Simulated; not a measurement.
# BCl2H: molecular dynamics

Purpose: to follow the molecule's vibrations and see whether its bonds hold. The start is relaxed first. Runs: 40 steps of 2.5 fs at constant energy, with velocities drawn for 200 K; 100 steps of 0.5 fs at constant energy, with velocities drawn for 300 K; 100 steps of 0.25 fs at constant energy, with velocities drawn for 300 K. SMILES of the start: ClBCl.

All numbers below are computed with an electronic-structure code (RKS PBE0-D4/def2-SVPD).

### 1 The system as given

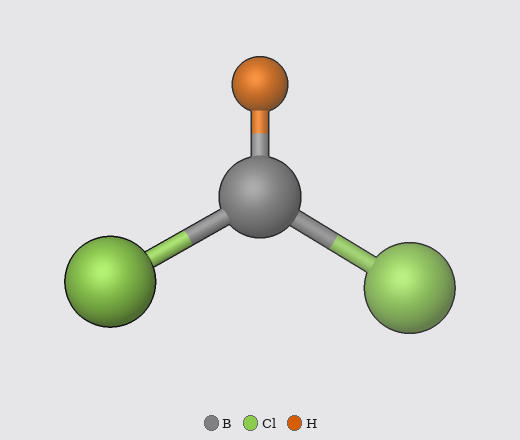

The starting structure, seen from a chosen angle (boron grey, chlorine green, hydrogen orange).

As a file:

```xyz
4

B     0.0000    0.0000    0.0000
Cl    0.0000    0.0000    1.8600
Cl    1.6108    0.0000   -0.9300
H    -1.0305    0.0000   -0.5950
```

### 2 Preparing the start

Contents of input.yaml:

```yaml
crystal:
  periodic: [false, false, false]
  atoms:
    - { symbol: B, position_ang: [0.0, 0.0, 0.0] }
    - { symbol: Cl, position_ang: [0.0, 0.0, 1.86] }
    - { symbol: Cl, position_ang: [1.6108, 0.0, -0.93] }
    - { symbol: H, position_ang: [-1.0305, 0.0, -0.595] }
basis:
  gaussian: { orbitals: def2-SVPD }
hamiltonian:
  xc: pbe0
  dispersion: d4
relax:
  f_tol: 0.02
  max_steps: 40
output:
  orbitals: {}
```

On the command line:

```
dft run input.yaml --threads 1 --pin off --max-ram 2048MiB --backend cpu --events-out ev --progress --plain --runs-dir out
```

The program printed (excerpt; [...] marks lines left out):

```text
Warning: RAYON_NUM_THREADS=1 ignored (pool sized by the plan → 1); use --threads N
[...]
Functional definition: PBE0
[...]
843 factors; integrals over basis functions are off by at most 2.0e-4 eV
[...]
mean field -25722.33723904 eV, -945.2784583082 hartree, gradient 1.8e-5 eV, S^2 0.000000; 0 other end points of the search recorded, 0 dependent functions left out
[...]
reference -25722.33727285 eV, -945.2784595506 hartree; 20, 20 occupied and 62, 62 virtual orbitals, 843 factors
relax step   1: F+E_penalty+E_count = -25722.40166510 eV  Δ(F+E_penalty+E_count) = +0.000e0 eV  max|allowed force component| = 2.392e0 eV/Å  Δτ_max = 0.0000 Å  (25 SCF iters, accepted)
[...]
relax step   3: F+E_penalty+E_count = -25722.70948615 eV  Δ(F+E_penalty+E_count) = -6.109e-2 eV  max|allowed force component| = 2.557e-1 eV/Å  Δτ_max = 0.0448 Å  (28 SCF iters, accepted)
[...]
relax step   4: F+E_penalty+E_count = -25722.71187034 eV  Δ(F+E_penalty+E_count) = -2.384e-3 eV  max|allowed force component| = 9.910e-3 eV/Å  Δτ_max = 0.0079 Å  (29 SCF iters, accepted)
843 factors; integrals over basis functions are off by at most 2.1e-4 eV
mean field -25722.64577634 eV, -945.2897968450 hartree, gradient 1.8e-5 eV, S^2 0.000000; 1 other end points of the search recorded, 0 dependent functions left out
[...]
reference -25722.64581018 eV, -945.2897980886 hartree; 20, 20 occupied and 62, 62 virtual orbitals, 843 factors
Total energy: -25722.71190418 eV, -945.2922269981 hartree
Atom 0 at     0.028720     0.000000     0.016571 Å, force     0.009910     0.000000     0.005731 eV/Å
Atom 1 at     0.024051    -0.000000     1.758658 Å, force    -0.000260    -0.000000    -0.002157 eV/Å
Atom 2 at     1.535086    -0.000000    -0.858499 Å, force    -0.001997    -0.000000     0.000849 eV/Å
Atom 3 at    -1.007557    -0.000000    -0.581730 Å, force    -0.007653    -0.000000    -0.004423 eV/Å
Dipole moment:    -0.094272     0.000000    -0.054429 e Å
```

Run time: 11 s. Hardware: 1 thread of Arm Neoverse V1, shared host; peak memory 0.15 GiB.

The steps of the relaxation:

```
step  energy from step 1 (eV)  largest force component (eV/Å)
   1                   0.0000                          2.3918
   2                  -0.2467                          1.1806
   3                  -0.3078                          0.2557
   4                  -0.3102                          0.0099
```

Step 1 is the start.

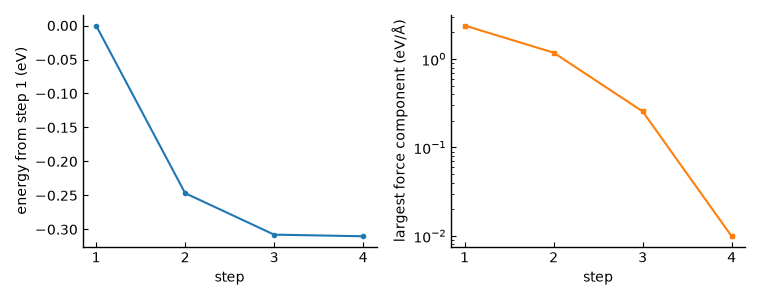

Energy and largest force along the relaxation.

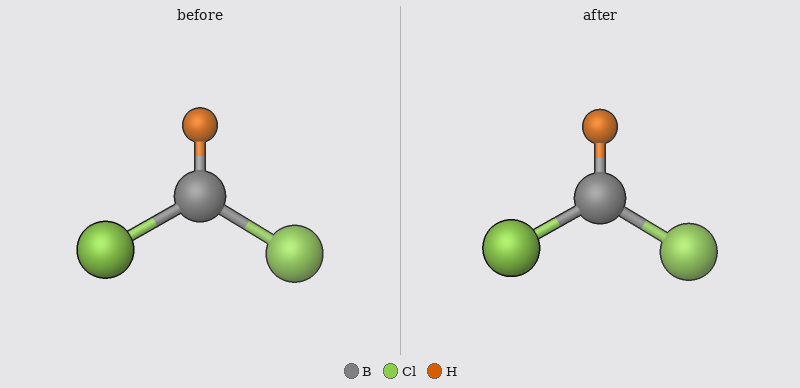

The structure before (left) and after (right), drawn at the same scale.

After: Bond lengths: B1–Cl2 1.742 Å, B1–Cl3 1.742 Å, B1–H4 1.197 Å. Angles: Cl2–B1–Cl3 120.3°, Cl2–B1–H4 119.8°, Cl3–B1–H4 119.8°.

### 3 Run 1

40 steps of 2.5 fs at constant energy, with velocities drawn for 200 K, from the relaxed start.

Contents of input.yaml:

```yaml
crystal:
  periodic: [false, false, false]
  atoms:
    - { symbol: B, position_ang: [0.02872, 0.0, 0.016571] }
    - { symbol: Cl, position_ang: [0.024051, 0.0, 1.758658] }
    - { symbol: Cl, position_ang: [1.535086, 0.0, -0.858499] }
    - { symbol: H, position_ang: [-1.007557, 0.0, -0.58173] }
basis:
  gaussian: { orbitals: def2-SVPD }
hamiltonian:
  xc: pbe0
  dispersion: d4
md:
  timestep: 2.5
  n_steps: 40
  ensemble: nve
  temperature: 200.0
  initial_velocities: maxwell_boltzmann
  seed: 722556
```

On the command line:

```
dft run input.yaml --threads 1 --pin off --max-ram 2048MiB --backend cpu --events-out ev --progress --plain --runs-dir out
```

The program printed (excerpt; [...] marks lines left out):

```text
Warning: RAYON_NUM_THREADS=1 ignored (pool sized by the plan → 1); use --threads N
[...]
[... 1 set-up line as earlier in the session ...]
[...]
841 factors; integrals over basis functions are off by at most 2.9e-4 eV
[...]
mean field -25722.64577594 eV, -945.2897968301 hartree, gradient 2.1e-5 eV, S^2 0.000000; 0 other end points of the search recorded, 0 dependent functions left out
[...]
reference -25722.64580978 eV, -945.2897980737 hartree; 20, 20 occupied and 62, 62 virtual orbitals, 841 factors
md step     0: t =     0.00 fs  T =   200.0 K  F+E_penalty+E_count = -25722.71186993 eV  E_kin = 0.051704 eV  conserved = -25722.66016593 eV  (25 SCF iters)
[...]
md step    10: t =    25.00 fs  T =    50.1 K  F+E_penalty+E_count = -25722.65800267 eV  E_kin = 0.012945 eV  conserved = -25722.64505773 eV  (28 SCF iters, 5 dispersion substeps)
[...]
md step    30: t =    75.00 fs  T =   130.2 K  F+E_penalty+E_count = -25722.68735117 eV  E_kin = 0.033649 eV  conserved = -25722.65370243 eV  (27 SCF iters, 5 dispersion substeps)
[...]
md step    39: t =    97.50 fs  T =    65.9 K  F+E_penalty+E_count = -25722.67091921 eV  E_kin = 0.017036 eV  conserved = -25722.65388361 eV  (27 SCF iters, 5 dispersion substeps)
[...]
md step    40: t =   100.00 fs  T =    14.6 K  F+E_penalty+E_count = -25722.65157505 eV  E_kin = 0.003772 eV  conserved = -25722.64780349 eV  (25 SCF iters, 5 dispersion substeps)
Total energy: -25722.65160875 eV, -945.2900111821 hartree
Atom 0 at     0.033805     0.008594     0.055070 Å, force    -0.570430    -0.243702    -1.945269 eV/Å
Atom 1 at     0.021187    -0.000727     1.753652 Å, force    -0.009200     0.055894     0.947273 eV/Å
Atom 2 at     1.536318    -0.000706    -0.863926 Å, force    -0.144570     0.063250     0.264128 eV/Å
Atom 3 at    -1.004702    -0.041746    -0.627692 Å, force     0.724200     0.124558     0.733868 eV/Å
Dipole moment:    -0.112308     0.005078     0.023754 e Å
```

Run time: 96 s. Hardware: 1 thread of Arm Neoverse V1, shared host; peak memory 0.14 GiB.

### 4 Frames and traces

One step in 3; energies are changes from step 0:

```
time (fs)  T (K)  potential energy change (meV/atom)  total energy change (meV/atom)
      0.0    200                                 0.0                            0.00
      7.5     18                                14.7                            2.94
     15.0    136                                 6.1                            1.91
     22.5    114                                 6.0                            0.45
     30.0     94                                 9.2                            2.36
     37.5     46                                13.1                            3.14
     45.0    172                                 2.4                            0.56
     52.5     53                                11.8                            2.26
     60.0    113                                 8.8                            3.19
     67.5    102                                 7.4                            1.05
     75.0    130                                 6.1                            1.62
     82.5     23                                15.4                            3.99
     90.0    166                                 3.4                            1.17
     97.5     66                                10.2                            1.57
    100.0     15                                15.1                            3.09
```

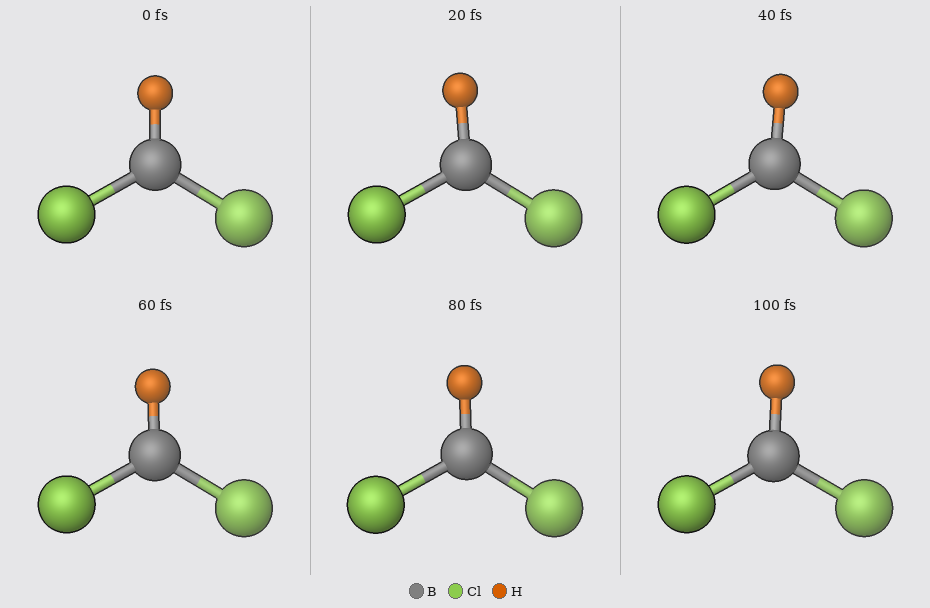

Six frames of the run, seen from a chosen angle. Sticks join atoms within a bonding distance in each frame.

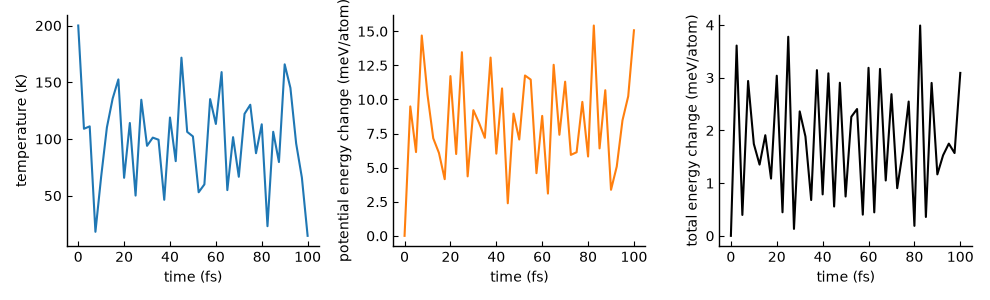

Traces against time; each panel has its own scale.

### 5 Frames from the trajectory

Extended XYZ, with forces in eV/Å:

```xyz
4
time_fs=12.5 T=110 dE=0.0286
B     0.037    0.009    0.019    0.453   -0.195    0.246
Cl    0.026   -0.001    1.754   -0.069    0.064    0.131
Cl    1.528   -0.001   -0.854    0.473    0.068   -0.142
H    -0.937   -0.042   -0.619   -0.857    0.062   -0.234
4
time_fs=25.0 T=50 dE=0.0539
B     0.015   -0.005    0.006    1.278    0.091    0.958
Cl    0.026    0.000    1.755    0.084   -0.036    0.000
Cl    1.537    0.001   -0.855   -0.323   -0.033   -0.026
H    -1.025    0.021   -0.481   -1.039   -0.021   -0.932
4
time_fs=37.5 T=46 dE=0.0523
B     0.001   -0.007    0.019    1.708    0.127    0.248
Cl    0.028    0.000    1.758   -0.185   -0.045   -0.087
Cl    1.538    0.001   -0.857   -0.321   -0.050    0.240
H    -0.947    0.029   -0.636   -1.202   -0.032   -0.401
4
time_fs=50.0 T=102 dE=0.0283
B     0.046    0.009   -0.001   -0.227   -0.186    1.033
Cl    0.025   -0.001    1.758    0.084    0.063   -0.194
Cl    1.529    0.000   -0.853    0.581    0.057   -0.394
H    -0.998   -0.039   -0.537   -0.437    0.066   -0.446
4
time_fs=62.5 T=159 dE=0.0124
B     0.026    0.002    0.039    0.035   -0.058   -0.929
Cl    0.023   -0.001    1.754    0.016    0.016    0.606
Cl    1.537    0.000   -0.861   -0.227    0.017    0.180
H    -1.010   -0.011   -0.579    0.176    0.026    0.143
4
time_fs=75.0 T=130 dE=0.0245
B     0.021   -0.010    0.010   -0.413    0.272   -0.230
Cl    0.022    0.001    1.767   -0.045   -0.069   -0.406
Cl    1.540    0.001   -0.864   -0.215   -0.070    0.137
H    -1.034    0.046   -0.625    0.673   -0.133    0.499
4
time_fs=87.5 T=80 dE=0.0427
B     0.045    0.002    0.000   -1.395   -0.075    0.286
Cl    0.021    0.000    1.767    0.086    0.019   -0.468
Cl    1.535    0.000   -0.862    0.270    0.018   -0.189
H    -1.060   -0.013   -0.577    1.039    0.039    0.371
4
time_fs=100.0 T=15 dE=0.0603
B     0.034    0.009    0.055   -0.570   -0.244   -1.945
Cl    0.021   -0.001    1.754   -0.009    0.056    0.947
Cl    1.536   -0.001   -0.864   -0.145    0.063    0.264
H    -1.005   -0.042   -0.628    0.724    0.125    0.734
```

On run 1: The temperature starts at 200 K and averages 95 K in the second half, where it ranges from 15 to 166 K; a mean near half the start is what vibrations about a minimum give, since they share energy equally between motion and strain. The total energy strays from its start by at most 3.99 meV/atom, 62 % of the mean kinetic energy, which is poor: the step of 2.5 fs is too long for the fastest motion. The bonds all hold.

### 6 Run 2

100 steps of 0.5 fs at constant energy, with velocities drawn for 300 K, starting from the last frame of an earlier run, with new velocities. H is given a mass of 2.014 u.

Contents of input.yaml:

```yaml
crystal:
  periodic: [false, false, false]
  atoms:
    - { symbol: B, position_ang: [0.033805, 0.008594, 0.05507] }
    - { symbol: Cl, position_ang: [0.021187, -0.000727, 1.753652] }
    - { symbol: Cl, position_ang: [1.536318, -0.000706, -0.863926] }
    - { symbol: H, position_ang: [-1.004702, -0.041746, -0.627692] }
basis:
  gaussian: { orbitals: def2-SVPD }
hamiltonian:
  xc: pbe0
  dispersion: d4
md:
  timestep: 0.5
  n_steps: 100
  ensemble: nve
  temperature: 300.0
  initial_velocities: maxwell_boltzmann
  seed: 509979
  masses: [{ species: H, mass: 2.014 }]
```

On the command line:

```
dft run input.yaml --threads 1 --pin off --max-ram 2048MiB --backend cpu --events-out ev --progress --plain --runs-dir out
```

The program printed (excerpt; [...] marks lines left out):

```text
Warning: RAYON_NUM_THREADS=1 ignored (pool sized by the plan → 1); use --threads N
[...]
[... 1 set-up line as earlier in the session ...]
[...]
840 factors; integrals over basis functions are off by at most 4.3e-4 eV
[...]
mean field -25722.58531259 eV, -945.2875748432 hartree, gradient 1.6e-5 eV, S^2 0.000000; 0 other end points of the search recorded, 0 dependent functions left out
[...]
reference -25722.58534629 eV, -945.2875760814 hartree; 20, 20 occupied and 62, 62 virtual orbitals, 840 factors
md step     0: t =     0.00 fs  T =   300.0 K  F+E_penalty+E_count = -25722.65157586 eV  E_kin = 0.077556 eV  conserved = -25722.57401986 eV  (24 SCF iters)
[...]
md step    12: t =     6.00 fs  T =   433.6 K  F+E_penalty+E_count = -25722.68633074 eV  E_kin = 0.112107 eV  conserved = -25722.57422382 eV  (29 SCF iters)
[...]
md step    24: t =    12.00 fs  T =   202.9 K  F+E_penalty+E_count = -25722.62662057 eV  E_kin = 0.052441 eV  conserved = -25722.57417935 eV  (29 SCF iters)
[...]
md step    36: t =    18.00 fs  T =   152.1 K  F+E_penalty+E_count = -25722.61334922 eV  E_kin = 0.039314 eV  conserved = -25722.57403540 eV  (25 SCF iters)
[...]
md step    48: t =    24.00 fs  T =   334.2 K  F+E_penalty+E_count = -25722.66049576 eV  E_kin = 0.086405 eV  conserved = -25722.57409124 eV  (29 SCF iters)
md step    49: t =    24.50 fs  T =   327.0 K  F+E_penalty+E_count = -25722.65859782 eV  E_kin = 0.084533 eV  conserved = -25722.57406477 eV  (29 SCF iters)
md step    50: t =    25.00 fs  T =   322.9 K  F+E_penalty+E_count = -25722.65753953 eV  E_kin = 0.083485 eV  conserved = -25722.57405447 eV  (29 SCF iters)
```

### 7 The log goes on: dynamics from the last frame of an earlier run

Output, continued (excerpt; [...] marks lines left out):

```text
md step    51: t =    25.50 fs  T =   322.7 K  F+E_penalty+E_count = -25722.65748367 eV  E_kin = 0.083421 eV  conserved = -25722.57406262 eV  (29 SCF iters)
[...]
md step    63: t =    31.50 fs  T =   184.4 K  F+E_penalty+E_count = -25722.62172675 eV  E_kin = 0.047677 eV  conserved = -25722.57405015 eV  (28 SCF iters)
[...]
md step    75: t =    37.50 fs  T =   274.4 K  F+E_penalty+E_count = -25722.64518343 eV  E_kin = 0.070942 eV  conserved = -25722.57424097 eV  (29 SCF iters)
[...]
md step    87: t =    43.50 fs  T =   205.8 K  F+E_penalty+E_count = -25722.62731778 eV  E_kin = 0.053207 eV  conserved = -25722.57411125 eV  (23 SCF iters)
[...]
md step    99: t =    49.50 fs  T =   230.0 K  F+E_penalty+E_count = -25722.63348244 eV  E_kin = 0.059467 eV  conserved = -25722.57401504 eV  (23 SCF iters)
[...]
md step   100: t =    50.00 fs  T =   247.0 K  F+E_penalty+E_count = -25722.63787003 eV  E_kin = 0.063850 eV  conserved = -25722.57402020 eV  (25 SCF iters)
Total energy: -25722.63790355 eV, -945.2895075251 hartree
Atom 0 at     0.040132     0.020630    -0.023096 Å, force    -1.773992    -0.495388     0.792817 eV/Å
Atom 1 at     0.035138    -0.001790     1.750232 Å, force    -0.096424     0.128620    -0.480884 eV/Å
Atom 2 at     1.522632    -0.001120    -0.837297 Å, force     1.030074     0.114159    -0.720527 eV/Å
Atom 3 at    -1.043331    -0.080344    -0.616662 Å, force     0.840342     0.252610     0.408594 eV/Å
Dipole moment:    -0.041394     0.010795    -0.126729 e Å
```

Run time: 3.9 min. Hardware: 1 thread of Arm Neoverse V1, shared host; peak memory 0.14 GiB.

### 8 What the atoms did

The trajectory, every 4 steps (energies from step 0):

```
time (fs)  T (K)  potential energy change (meV/atom)  total energy change (meV/atom)
      0.0    300                                 0.0                            0.00
      2.0    395                                -6.1                           -0.03
      4.0    481                               -11.8                           -0.06
      6.0    434                                -8.7                           -0.05
      8.0    301                                 0.0                            0.00
     10.0    232                                 4.4                           -0.01
     12.0    203                                 6.2                           -0.04
     14.0    132                                10.8                           -0.02
     16.0     87                                13.8                            0.01
     18.0    152                                 9.6                            0.00
     20.0    285                                 0.9                           -0.04
     22.0    356                                -3.7                           -0.05
     24.0    334                                -2.2                           -0.02
     26.0    326                                -1.7                           -0.02
     28.0    336                                -2.4                           -0.05
     30.0    267                                 2.1                           -0.04
     32.0    162                                 8.9                            0.00
     34.0    144                                10.1                            0.00
     36.0    223                                 4.9                           -0.03
     38.0    279                                 1.3                           -0.06
     40.0    233                                 4.3                           -0.03
     42.0    186                                 7.4                            0.00
     44.0    217                                 5.3                           -0.03
     46.0    236                                 4.1                           -0.04
     48.0    215                                 5.5                           -0.01
     50.0    247                                 3.4                            0.00
```

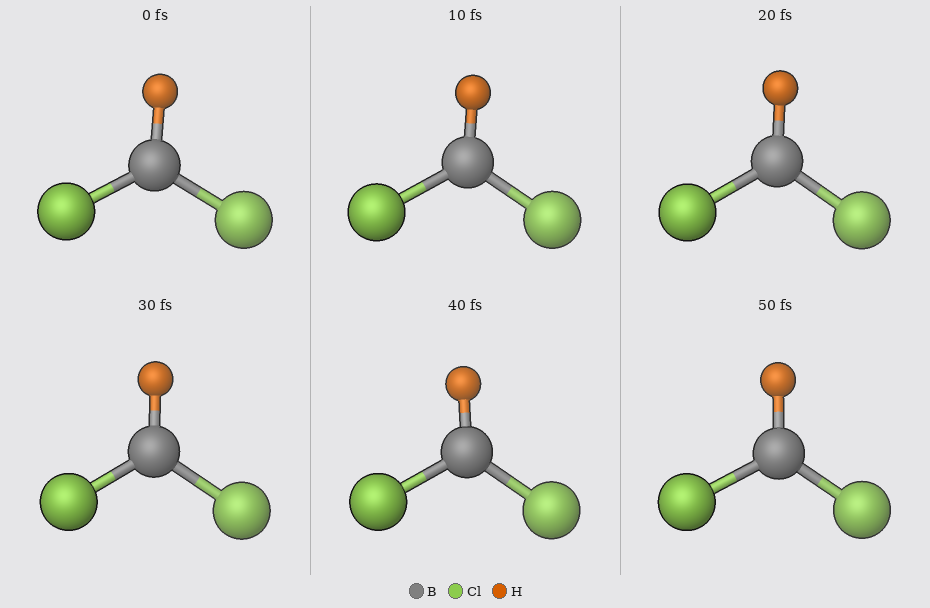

Six frames of the run, seen from a chosen angle. Sticks join atoms within a bonding distance in each frame.

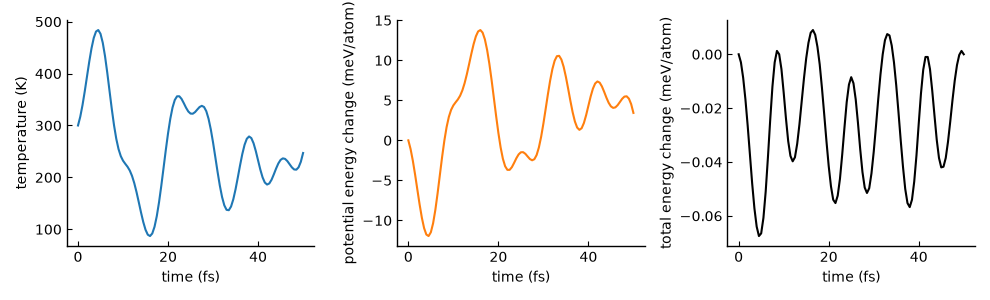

Traces against time; each panel has its own scale.

### 9 Frames from the trajectory

Extended XYZ, with forces in eV/Å:

```xyz
4
time_fs=6.0 T=434 dE=-0.0348
B     0.021   -0.025    0.002    0.477    0.306    0.542
Cl    0.031    0.003    1.756   -0.152   -0.098   -0.293
Cl    1.528    0.002   -0.850    0.308   -0.095   -0.148
H    -0.963    0.033   -0.637   -0.633   -0.113   -0.102
4
time_fs=12.5 T=189 dE=0.0286
B     0.018   -0.052   -0.040   -0.509    0.754    1.392
Cl    0.039    0.005    1.756   -0.234   -0.234   -0.950
Cl    1.523    0.004   -0.836    0.744   -0.198   -0.571
H    -1.008    0.093   -0.647    0.001   -0.323    0.130
4
time_fs=19.0 T=218 dE=0.0211
B     0.000   -0.051   -0.033   -0.658    0.798    0.733
Cl    0.045    0.005    1.746   -0.292   -0.221   -0.645
Cl    1.526    0.004   -0.829    0.300   -0.197   -0.469
H    -1.062    0.091   -0.638    0.650   -0.380    0.382
4
time_fs=25.0 T=323 dE=-0.0060
B    -0.031   -0.025    0.000    1.653    0.267    0.322
Cl    0.048    0.003    1.731   -0.307   -0.086    0.296
Cl    1.531    0.002   -0.827   -0.501   -0.094   -0.105
H    -1.033    0.027   -0.581   -0.846   -0.087   -0.513
4
time_fs=31.0 T=211 dE=0.0230
B    -0.023    0.010    0.035    0.139   -0.293   -1.848
Cl    0.047   -0.001    1.719   -0.201    0.071    1.563
Cl    1.532   -0.001   -0.826   -0.599    0.075   -0.012
H    -1.086   -0.055   -0.576    0.661    0.147    0.297
4
time_fs=37.5 T=274 dE=0.0064
B    -0.004    0.037    0.018    0.186   -0.690   -0.699
Cl    0.044   -0.003    1.721   -0.138    0.192    1.146
Cl    1.527   -0.003   -0.825   -0.143    0.198   -0.268
H    -1.055   -0.114   -0.538    0.094    0.300   -0.180
4
time_fs=44.0 T=217 dE=0.0213
B     0.023    0.040   -0.022   -0.122   -0.658    1.303
Cl    0.040   -0.004    1.736   -0.100    0.227   -0.043
Cl    1.521   -0.003   -0.828    0.752    0.197   -0.716
H    -1.016   -0.119   -0.538   -0.530    0.234   -0.544
4
time_fs=50.0 T=247 dE=0.0137
B     0.040    0.021   -0.023   -1.774   -0.495    0.793
Cl    0.035   -0.002    1.750   -0.096    0.129   -0.481
Cl    1.523   -0.001   -0.837    1.030    0.114   -0.721
H    -1.043   -0.080   -0.617    0.840    0.253    0.409
```

Reading of run 2. The temperature starts at 300 K and averages 236 K in the second half, where it ranges from 137 to 338 K. The total energy strays from its start by at most 0.07 meV/atom, 0.4 % of the mean kinetic energy, which is good for a step of 0.5 fs. The bonds all hold.

(Part 1 of 2 ends here.)
